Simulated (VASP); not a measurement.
# Run report: Pd$_{2}$P, geometry relaxation (part 1 of 6)

System: Pd$_{2}$P (3 atoms in the cell).
Method: Kohn-Sham DFT of a periodic cell, PBE, VASP PAW PBE potentials, recommended, no spin polarisation (VASP 6.6.1).

The structure was built on a prototype by a generator; it need not be a known phase.

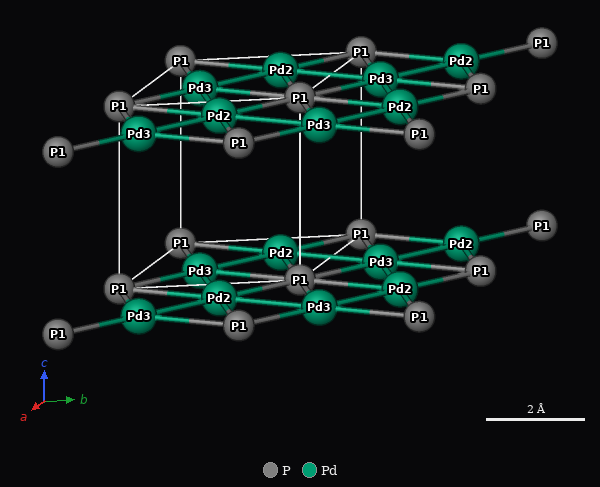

Fig. 1: The input geometry (ball-and-stick view of the cell of the calculation, repeated 2 × 2 × 1, seen slightly off an axis; atoms are numbered from 1 in the order of the input).

Results in brief:

- outcome: converged
- space group (tolerance 0.01 Å): P6/mmm (191)
- electrons treated: 25
- free energy: −15.7153 eV
- Fermi energy: 8.661 eV
- gap on the k-point mesh: none (metallic)
- pressure: −0.05 GPa
- final volume: 47.51 Å³
- largest force (length of the vector) at the end: under 0.001 eV/Å
- final cell: a = 4.515 Å, b = 4.515 Å, c = 2.692 Å, α = 90.00°, β = 90.00°, γ = 120.00°
- hardware: 1 thread of Intel Xeon @ 2.50GHz (Skylake/Cascade Lake), 144 GiB of memory available, shared host
- wall time: 17 min
- peak memory: 0.2 GiB

INCAR:
```
SYSTEM = PPd2
PREC = Accurate
ENCUT = 600
EDIFF = 1E-6
ISMEAR = 0
SIGMA = 0.05
LREAL = .False.
LASPH = .True.
NELM = 100
ALGO = Fast
ISIF = 3
LWAVE = .False.
LCHARG = .False.
GGA = PE
IBRION = 2
NSW = 60
EDIFFG = -0.01
```

KPOINTS:
```
regular mesh
0
Gamma
  8 8 7
  0 0 0
```

POSCAR:
```
PPd2
1.0
    3.7887813900      0.0000000000      0.0000000000
   -1.8943907000      3.2811809300      0.0000000000
    0.0000000000      0.0000000000      3.8982710000
P Pd
1 2
Direct
    0.0000000000      0.0000000000      0.0000000000
    0.3333333300      0.6666666700      0.0000000000
    0.6666666700      0.3333333300      0.0000000000
```

Launch command:
```bash
cat potpaw_PBE.64/P/POTCAR potpaw_PBE.64/Pd/POTCAR > POTCAR
mpirun -np 1 vasp_std > vasp.out
```

OSZICAR:
```
N       E                     dE             d eps       ncg     rms          rms(c)
DAV:   1     0.165645718774E+03    0.16565E+03   -0.13584E+04  1280   0.159E+03
DAV:   2    -0.652246203216E+01   -0.17217E+03   -0.16927E+03  1448   0.330E+02
DAV:   3    -0.106722434337E+02   -0.41498E+01   -0.41279E+01  1640   0.551E+01
DAV:   4    -0.107124674652E+02   -0.40224E-01   -0.40218E-01  1552   0.534E+00
DAV:   5    -0.107133402050E+02   -0.87274E-03   -0.87273E-03  1696   0.762E-01    0.338E+01
RMM:   6    -0.101103463874E+02    0.60299E+00   -0.14454E+00  1280   0.924E+00    0.198E+01
RMM:   7    -0.992022851025E+01    0.19012E+00   -0.66737E-01  1280   0.664E+00    0.501E+00
RMM:   8    -0.984232440767E+01    0.77904E-01   -0.27664E-01  1280   0.432E+00    0.925E-01
RMM:   9    -0.984076087674E+01    0.15635E-02   -0.24810E-02  1292   0.125E+00    0.265E-01
RMM:  10    -0.984057446243E+01    0.18641E-03   -0.64363E-03  1280   0.573E-01    0.113E-01
RMM:  11    -0.984066571344E+01   -0.91251E-04   -0.21194E-03  1289   0.298E-01    0.129E-01
RMM:  12    -0.984063226569E+01    0.33448E-04   -0.34772E-04  1299   0.151E-01    0.670E-02
RMM:  13    -0.984060668139E+01    0.25584E-04   -0.16848E-04  1281   0.833E-02    0.328E-02
RMM:  14    -0.984060796713E+01   -0.12857E-05   -0.25490E-05  1286   0.360E-02    0.100E-02
RMM:  15    -0.984060871940E+01   -0.75227E-06   -0.65153E-06  1147   0.220E-02
   1 F= -.98406087E+01 E0= -.98384548E+01  d E =-.984061E+01
       N       E                     dE             d eps       ncg     rms          rms(c)
DAV:   1    -0.249040066301E+03   -0.23920E+03   -0.62701E+03  1368   0.612E+02    0.220E+02
RMM:   2    -0.635016826684E+02    0.18554E+03   -0.29509E+02  1308   0.145E+02    0.653E+01
RMM:   3    -0.178064983966E+02    0.45695E+02   -0.78794E+01  1285   0.763E+01    0.911E+01
RMM:   4    -0.912672662006E+01    0.86798E+01   -0.35737E+01  1318   0.313E+01    0.241E+01
RMM:   5    -0.840824441500E+01    0.71848E+00   -0.52479E+00  1293   0.175E+01    0.191E+01
RMM:   6    -0.716241238305E+01    0.12458E+01   -0.35257E+00  1304   0.115E+01    0.254E+00
RMM:   7    -0.725041101918E+01   -0.87999E-01   -0.10108E+00  1456   0.346E+00    0.140E+00
RMM:   8    -0.728139332624E+01   -0.30982E-01   -0.14687E-01  1301   0.231E+00    0.147E+00
RMM:   9    -0.730937570190E+01   -0.27982E-01   -0.17299E-01  1315   0.266E+00    0.222E+00
RMM:  10    -0.728027352636E+01    0.29102E-01   -0.46776E-02  1295   0.156E+00    0.562E-01
RMM:  11    -0.728102455426E+01   -0.75103E-03   -0.15275E-02  1373   0.494E-01    0.135E-01
RMM:  12    -0.728134808846E+01   -0.32353E-03   -0.27927E-03  1515   0.199E-01    0.419E-02
RMM:  13    -0.728145952057E+01   -0.11143E-03   -0.49584E-04  1435   0.874E-02    0.495E-02
RMM:  14    -0.728151559710E+01   -0.56077E-04   -0.15946E-04  1358   0.663E-02    0.684E-02
RMM:  15    -0.728147489732E+01    0.40700E-04   -0.62284E-05  1273   0.537E-02    0.140E-02
RMM:  16    -0.728147614261E+01   -0.12453E-05   -0.23759E-05  1323   0.161E-02    0.813E-03
RMM:  17    -0.728147639716E+01   -0.25456E-06   -0.32315E-06   874   0.694E-03
   2 F= -.72814764E+01 E0= -.72769548E+01  d E =0.255913E+01
       N       E                     dE             d eps       ncg     rms          rms(c)
DAV:   1    -0.279207369798E+02   -0.20639E+02   -0.30706E+02  1408   0.135E+02    0.326E+01
RMM:   2    -0.283749575784E+02   -0.45422E+00   -0.20997E+02  1315   0.110E+02    0.233E+01
RMM:   3    -0.118832560299E+02    0.16492E+02   -0.16700E+01  1283   0.310E+01    0.933E+00
RMM:   4    -0.924107240581E+01    0.26422E+01   -0.10313E+01  1296   0.176E+01    0.511E+00
RMM:   5    -0.953238541168E+01   -0.29131E+00   -0.18855E+00  1282   0.109E+01    0.453E+00
RMM:   6    -0.918327215366E+01    0.34911E+00   -0.79208E-01  1300   0.501E+00    0.123E+00
RMM:   7    -0.919226864658E+01   -0.89965E-02   -0.16847E-01  1389   0.149E+00    0.661E-01
RMM:   8    -0.919247721634E+01   -0.20857E-03   -0.23758E-02  1322   0.865E-01    0.208E-01
RMM:   9    -0.919327828587E+01   -0.80107E-03   -0.94638E-03  1374   0.404E-01    0.134E-01
RMM:  10    -0.919333732123E+01   -0.59035E-04   -0.15109E-03  1331   0.205E-01    0.559E-02
RMM:  11    -0.919334377766E+01   -0.64564E-05   -0.47968E-04  1363   0.114E-01    0.410E-02
RMM:  12    -0.919335732394E+01   -0.13546E-04   -0.16191E-04  1293   0.793E-02    0.419E-02
RMM:  13    -0.919333439993E+01    0.22924E-04   -0.51315E-05  1294   0.449E-02    0.198E-02
RMM:  14    -0.919333186070E+01    0.25392E-05   -0.15098E-05  1316   0.174E-02    0.125E-02
RMM:  15    -0.919332970539E+01    0.21553E-05   -0.18280E-06   795   0.739E-03    0.646E-03
RMM:  16    -0.919332904741E+01    0.65798E-06   -0.13742E-06   762   0.618E-03
   3 F= -.91933290E+01 E0= -.91884892E+01  d E =0.647280E+00
       N       E                     dE             d eps       ncg     rms          rms(c)
DAV:   1    -0.218029976528E+02   -0.12610E+02   -0.18504E+02  1296   0.111E+02    0.254E+01
RMM:   2    -0.227806053495E+02   -0.97761E+00   -0.11627E+02  1288   0.829E+01    0.189E+01
RMM:   3    -0.120808657659E+02    0.10700E+02   -0.11196E+01  1280   0.263E+01    0.684E+00
RMM:   4    -0.108811178697E+02    0.11997E+01   -0.56016E+00  1289   0.126E+01    0.383E+00
RMM:   5    -0.109066628624E+02   -0.25545E-01   -0.10459E+00  1282   0.822E+00    0.270E+00
RMM:   6    -0.107861966375E+02    0.12047E+00   -0.25629E-01  1299   0.301E+00    0.827E-01
RMM:   7    -0.107878241769E+02   -0.16275E-02   -0.64529E-02  1328   0.110E+00    0.357E-01
RMM:   8    -0.107877303888E+02    0.93788E-04   -0.13592E-02  1341   0.617E-01    0.134E-01
RMM:   9    -0.107880537932E+02   -0.32340E-03   -0.35402E-03  1373   0.262E-01    0.588E-02
RMM:  10    -0.107880950969E+02   -0.41304E-04   -0.73895E-04  1366   0.143E-01    0.251E-02
RMM:  11    -0.107881030990E+02   -0.80022E-05   -0.18690E-04  1399   0.589E-02    0.728E-03
RMM:  12    -0.107881049224E+02   -0.18234E-05   -0.22849E-05  1293   0.259E-02    0.502E-03
RMM:  13    -0.107881051371E+02   -0.21467E-06   -0.53517E-06   951   0.106E-02
   4 F= -.10788105E+02 E0= -.10784028E+02  d E =-.947496E+00
       N       E                     dE             d eps       ncg     rms          rms(c)
DAV:   1    -0.566283232020E+02   -0.45840E+02   -0.82582E+02  1280   0.242E+02    0.560E+01
RMM:   2    -0.252181425971E+02    0.31410E+02   -0.27889E+02  1287   0.134E+02    0.148E+01
RMM:   3    -0.154478195500E+02    0.97703E+01   -0.16133E+01  1280   0.314E+01    0.969E+00
RMM:   4    -0.145288893043E+02    0.91893E+00   -0.67077E+00  1280   0.135E+01    0.654E+00
RMM:   5    -0.149488719485E+02   -0.41998E+00   -0.34510E+00  1280   0.144E+01    0.531E+00
RMM:   6    -0.143528575619E+02    0.59601E+00   -0.11190E+00  1280   0.785E+00    0.188E+00
RMM:   7    -0.143779118432E+02   -0.25054E-01   -0.21374E-01  1280   0.246E+00    0.677E-01
RMM:   8    -0.143746187611E+02    0.32931E-02   -0.47236E-02  1280   0.163E+00    0.376E-01
RMM:   9    -0.143732568942E+02    0.13619E-02   -0.67369E-03  1327   0.538E-01    0.200E-01
RMM:  10    -0.143726716461E+02    0.58525E-03   -0.21072E-03  1302   0.258E-01    0.101E-01
RMM:  11    -0.143725598652E+02    0.11178E-03   -0.59795E-04  1299   0.145E-01    0.460E-02
RMM:  12    -0.143725696439E+02   -0.97787E-05   -0.18847E-04  1308   0.896E-02    0.353E-02
RMM:  13    -0.143725718624E+02   -0.22185E-05   -0.56624E-05  1284   0.573E-02    0.172E-02
RMM:  14    -0.143725732372E+02   -0.13748E-05   -0.20828E-05  1341   0.250E-02    0.147E-02
RMM:  15    -0.143725729305E+02    0.30677E-06   -0.11023E-06   769   0.706E-03
   5 F= -.14372573E+02 E0= -.14369533E+02  d E =-.453196E+01
       N       E                     dE             d eps       ncg     rms          rms(c)
DAV:   1    -0.255730254980E+02   -0.11200E+02   -0.23534E+02  1384   0.144E+02    0.306E+01
RMM:   2    -0.173958851022E+02    0.81771E+01   -0.62088E+01  1280   0.646E+01    0.881E+00
RMM:   3    -0.149285586388E+02    0.24673E+01   -0.47961E+00  1280   0.182E+01    0.319E+00
RMM:   4    -0.146873163346E+02    0.24124E+00   -0.16724E+00  1280   0.694E+00    0.187E+00
RMM:   5    -0.146603542116E+02    0.26962E-01   -0.30581E-01  1280   0.418E+00    0.121E+00
RMM:   6    -0.146509274045E+02    0.94268E-02   -0.82157E-02  1280   0.206E+00    0.627E-01
RMM:   7    -0.146539043902E+02   -0.29770E-02   -0.21582E-02  1295   0.980E-01    0.284E-01
RMM:   8    -0.146528694324E+02    0.10350E-02   -0.59733E-03  1298   0.589E-01    0.181E-01
RMM:   9    -0.146532162396E+02   -0.34681E-03   -0.15752E-03  1375   0.249E-01    0.110E-01
RMM:  10    -0.146530193842E+02    0.19686E-03   -0.60479E-04  1280   0.164E-01    0.391E-02
RMM:  11    -0.146530253334E+02   -0.59492E-05   -0.12225E-04  1295   0.664E-02    0.209E-02
RMM:  12    -0.146530271337E+02   -0.18003E-05   -0.29464E-05  1283   0.382E-02    0.108E-02
RMM:  13    -0.146530279521E+02   -0.81834E-06   -0.83636E-06  1097   0.178E-02
   6 F= -.14653028E+02 E0= -.14651975E+02  d E =-.481242E+01
       N       E                     dE             d eps       ncg     rms          rms(c)
DAV:   1    -0.174290638700E+02   -0.27760E+01   -0.54633E+01  1304   0.749E+01    0.110E+01
RMM:   2    -0.154656405129E+02    0.19634E+01   -0.10420E+01  1280   0.275E+01    0.738E+00
RMM:   3    -0.149275458896E+02    0.53809E+00   -0.99123E-01  1280   0.833E+00    0.350E+00
RMM:   4    -0.148526118592E+02    0.74934E-01   -0.30198E-01  1280   0.434E+00    0.166E+00
RMM:   5    -0.148504815634E+02    0.21303E-02   -0.49670E-02  1280   0.156E+00    0.483E-01
RMM:   6    -0.148514875205E+02   -0.10060E-02   -0.13678E-02  1293   0.682E-01    0.162E-01
RMM:   7    -0.148516690551E+02   -0.18153E-03   -0.25352E-03  1280   0.404E-01    0.715E-02
RMM:   8    -0.148517479161E+02   -0.78861E-04   -0.10040E-03  1397   0.195E-01    0.483E-02
RMM:   9    -0.148517632006E+02   -0.15284E-04   -0.15360E-04  1355   0.691E-02    0.467E-02
RMM:  10    -0.148517687313E+02   -0.55307E-05   -0.28929E-05  1159   0.319E-02    0.317E-02
RMM:  11    -0.148517627989E+02    0.59324E-05   -0.17867E-05  1239   0.358E-02    0.118E-02
RMM:  12    -0.148517638042E+02   -0.10053E-05   -0.24750E-06   843   0.105E-02    0.639E-03
RMM:  13    -0.148517639362E+02   -0.13197E-06   -0.57280E-07   723   0.501E-03
   7 F= -.14851764E+02 E0= -.14849832E+02  d E =-.501116E+01
       N       E                     dE             d eps       ncg     rms          rms(c)
DAV:   1    -0.149916567252E+02   -0.13989E+00   -0.24237E+00  1344   0.155E+01    0.249E+00
RMM:   2    -0.149076704108E+02    0.83986E-01   -0.59697E-01  1280   0.639E+00    0.124E+00
RMM:   3    -0.148766200704E+02    0.31050E-01   -0.54701E-02  1280   0.197E+00    0.485E-01
RMM:   4    -0.148732908183E+02    0.33293E-02   -0.16261E-02  1280   0.780E-01    0.143E-01
RMM:   5    -0.148731699703E+02    0.12085E-03   -0.18590E-03  1282   0.278E-01    0.967E-02
RMM:   6    -0.148731559285E+02    0.14042E-04   -0.46177E-04  1280   0.150E-01    0.334E-02
RMM:   7    -0.148731667197E+02   -0.10791E-04   -0.13025E-04  1362   0.670E-02    0.317E-02
RMM:   8    -0.148731690216E+02   -0.23019E-05   -0.16628E-05  1186   0.271E-02    0.161E-02
RMM:   9    -0.148731697452E+02   -0.72362E-06   -0.50361E-06   933   0.128E-02
   8 F= -.14873170E+02 E0= -.14871338E+02  d E =-.503256E+01
       N       E                     dE             d eps       ncg     rms          rms(c)
DAV:   1    -0.148825439021E+02   -0.93749E-02   -0.17756E-01  1400   0.421E+00    0.675E-01
RMM:   2    -0.148764463720E+02    0.60975E-02   -0.43501E-02  1280   0.173E+00    0.343E-01
RMM:   3    -0.148740948418E+02    0.23515E-02   -0.40892E-03  1280   0.541E-01    0.145E-01
RMM:   4    -0.148738533433E+02    0.24150E-03   -0.12969E-03  1280   0.222E-01    0.409E-02
RMM:   5    -0.148738646306E+02   -0.11287E-04   -0.21150E-04  1280   0.859E-02    0.361E-02
RMM:   6    -0.148738415271E+02    0.23104E-04   -0.54378E-05  1280   0.501E-02    0.104E-02
RMM:   7    -0.148738414975E+02    0.29609E-07   -0.18365E-05  1247   0.237E-02    0.876E-03
RMM:   8    -0.148738417698E+02   -0.27237E-06   -0.22475E-06   834   0.105E-02
   9 F= -.14873842E+02 E0= -.14872055E+02  d E =-.503323E+01
       N       E                     dE             d eps       ncg     rms          rms(c)
DAV:   1    -0.149709183023E+02   -0.97077E-01   -0.16017E+00  1304   0.106E+01    0.209E+00
RMM:   2    -0.149297197523E+02    0.41199E-01   -0.49190E-01  1280   0.554E+00    0.128E+00
RMM:   3    -0.148844400695E+02    0.45280E-01   -0.72052E-02  1280   0.230E+00    0.272E-01
RMM:   4    -0.148835319588E+02    0.90811E-03   -0.25227E-02  1280   0.774E-01    0.174E-01
RMM:   5    -0.148827563293E+02    0.77563E-03   -0.28782E-03  1280   0.411E-01    0.102E-01
RMM:   6    -0.148828062725E+02   -0.49943E-04   -0.47575E-04  1291   0.135E-01    0.297E-02
RMM:   7    -0.148828335358E+02   -0.27263E-04   -0.12798E-04  1294   0.646E-02    0.208E-02
RMM:   8    -0.148828360032E+02   -0.24674E-05   -0.50583E-05  1285   0.542E-02    0.117E-02
RMM:   9    -0.148828343637E+02    0.16395E-05   -0.10518E-05  1181   0.248E-02    0.213E-03
RMM:  10    -0.148828344695E+02   -0.10575E-06   -0.27870E-06   853   0.907E-03
  10 F= -.14882834E+02 E0= -.14880879E+02  d E =-.899270E-02
       N       E                     dE             d eps       ncg     rms          rms(c)
DAV:   1    -0.157497416816E+02   -0.86691E+00   -0.15287E+01  1304   0.320E+01    0.593E+00
RMM:   2    -0.152571254788E+02    0.49262E+00   -0.41882E+00  1280   0.162E+01    0.349E+00
RMM:   3    -0.149294914259E+02    0.32763E+00   -0.56520E-01  1280   0.639E+00    0.687E-01
RMM:   4    -0.149203339615E+02    0.91575E-02   -0.20332E-01  1280   0.222E+00    0.418E-01
RMM:   5    -0.149162143489E+02    0.41196E-02   -0.19519E-02  1283   0.101E+00    0.274E-01
RMM:   6    -0.149161580552E+02    0.56294E-04   -0.39315E-03  1298   0.335E-01    0.172E-01
RMM:   7    -0.149164164633E+02   -0.25841E-03   -0.83110E-04  1289   0.203E-01    0.349E-02
RMM:   8    -0.149164709345E+02   -0.54471E-04   -0.28730E-04  1315   0.103E-01    0.286E-02
RMM:   9    -0.149164701653E+02    0.76917E-06   -0.75475E-05  1397   0.490E-02    0.177E-02
RMM:  10    -0.149164662971E+02    0.38682E-05   -0.10998E-05  1148   0.213E-02    0.396E-03
RMM:  11    -0.149164662632E+02    0.33920E-07   -0.24745E-06   842   0.110E-02
  11 F= -.14916466E+02 E0= -.14914022E+02  d E =-.426245E-01
       N       E                     dE             d eps       ncg     rms          rms(c)
DAV:   1    -0.183610759960E+02   -0.34446E+01   -0.66082E+01  1296   0.661E+01    0.113E+01
RMM:   2    -0.159856721718E+02    0.23754E+01   -0.15193E+01  1280   0.311E+01    0.558E+00
RMM:   3    -0.150787977874E+02    0.90687E+00   -0.17187E+00  1280   0.110E+01    0.148E+00
RMM:   4    -0.150348390731E+02    0.43959E-01   -0.69524E-01  1280   0.420E+00    0.732E-01
RMM:   5    -0.150228406354E+02    0.11998E-01   -0.73467E-02  1284   0.196E+00    0.506E-01
RMM:   6    -0.150253541169E+02   -0.25135E-02   -0.18941E-02  1293   0.773E-01    0.228E-01
RMM:   7    -0.150252363828E+02    0.11773E-03   -0.38008E-03  1298   0.393E-01    0.121E-01
RMM:   8    -0.150254359181E+02   -0.19954E-03   -0.10713E-03  1345   0.204E-01    0.242E-02
RMM:   9    -0.150254407306E+02   -0.48125E-05   -0.16835E-04  1306   0.936E-02    0.105E-02
RMM:  10    -0.150254454480E+02   -0.47174E-05   -0.48263E-05  1341   0.422E-02    0.903E-03
RMM:  11    -0.150254455068E+02   -0.58791E-07   -0.63254E-06   990   0.166E-02
  12 F= -.15025446E+02 E0= -.15024551E+02  d E =-.151604E+00
       N       E                     dE             d eps       ncg     rms          rms(c)
DAV:   1    -0.287352779257E+02   -0.13710E+02   -0.30113E+02  1288   0.141E+02    0.240E+01
RMM:   2    -0.183059009642E+02    0.10429E+02   -0.57677E+01  1280   0.611E+01    0.907E+00
RMM:   3    -0.155362634067E+02    0.27696E+01   -0.52123E+00  1280   0.190E+01    0.364E+00
RMM:   4    -0.154345984974E+02    0.10166E+00   -0.17996E+00  1280   0.713E+00    0.186E+00
RMM:   5    -0.153921417957E+02    0.42457E-01   -0.25300E-01  1283   0.362E+00    0.126E+00
RMM:   6    -0.153959932330E+02   -0.38514E-02   -0.64893E-02  1285   0.192E+00    0.523E-01
RMM:   7    -0.153993884445E+02   -0.33952E-02   -0.14467E-02  1284   0.762E-01    0.251E-01
RMM:   8    -0.153984635616E+02    0.92488E-03   -0.51621E-03  1286   0.448E-01    0.102E-01
RMM:   9    -0.153985620745E+02   -0.98513E-04   -0.13424E-03  1320   0.225E-01    0.295E-02
RMM:  10    -0.153985779716E+02   -0.15897E-04   -0.25835E-04  1320   0.106E-01    0.247E-02
RMM:  11    -0.153985790740E+02   -0.11024E-05   -0.63900E-05  1353   0.487E-02    0.123E-02
RMM:  12    -0.153985782343E+02    0.83974E-06   -0.88634E-06  1064   0.175E-02
  13 F= -.15398578E+02 E0= -.15395717E+02  d E =-.524736E+00
       N       E                     dE             d eps       ncg     rms          rms(c)
DAV:   1    -0.477021922957E+02   -0.32304E+02   -0.14925E+03  1320   0.334E+02    0.671E+01
RMM:   2    -0.169114802390E+02    0.30791E+02   -0.73548E+01  1280   0.744E+01    0.210E+01
RMM:   3    -0.100407687103E+02    0.68707E+01   -0.96606E+00  1280   0.250E+01    0.933E+00
RMM:   4    -0.832829741069E+01    0.17125E+01   -0.48710E+00  1284   0.191E+01    0.532E+00
RMM:   5    -0.825490348038E+01    0.73394E-01   -0.12636E+00  1283   0.860E+00    0.368E+00
RMM:   6    -0.825981357917E+01   -0.49101E-02   -0.28585E-01  1284   0.400E+00    0.138E+00
RMM:   7    -0.825687169992E+01    0.29419E-02   -0.72846E-02  1287   0.204E+00    0.571E-01
RMM:   8    -0.825860507828E+01   -0.17334E-02   -0.22504E-02  1286   0.906E-01    0.131E-01
RMM:   9    -0.825877978561E+01   -0.17471E-03   -0.34480E-03  1288   0.411E-01    0.134E-01
```
